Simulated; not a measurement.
# Breaking a chain at one bond: linear Si chain

Runs of a linear Si chain, by PBE; each point is a run of its own. Both spins are treated alike. The vertical scale is logarithmic.

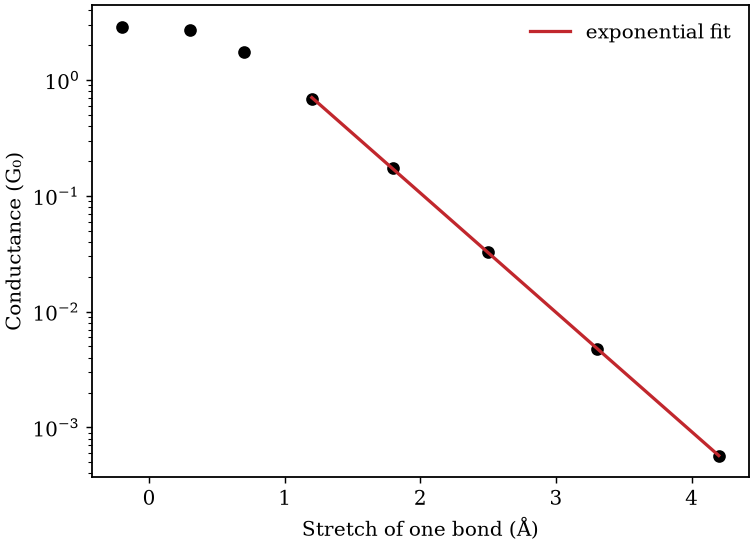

With the bond near its usual length the chain conducts 2.88 G₀; stretched by 4.2 Å it has 0.00057 G₀ left. Beyond 0.9 Å of stretch the conductance falls by a factor e for every 0.42 Å, which is a decay of β = 2.37 per Å.

Unless a measurement is named, the values are calculated.

Measured cost of this study's runs, whether or not they are used above (SCF, transmission and DOS, PBE, Si, 15 atoms, k-mesh 1×1×4, cutoff 420 eV): 8 runs, 28 to 37 s each, on 4 threads of Arm Neoverse V1, shared host.
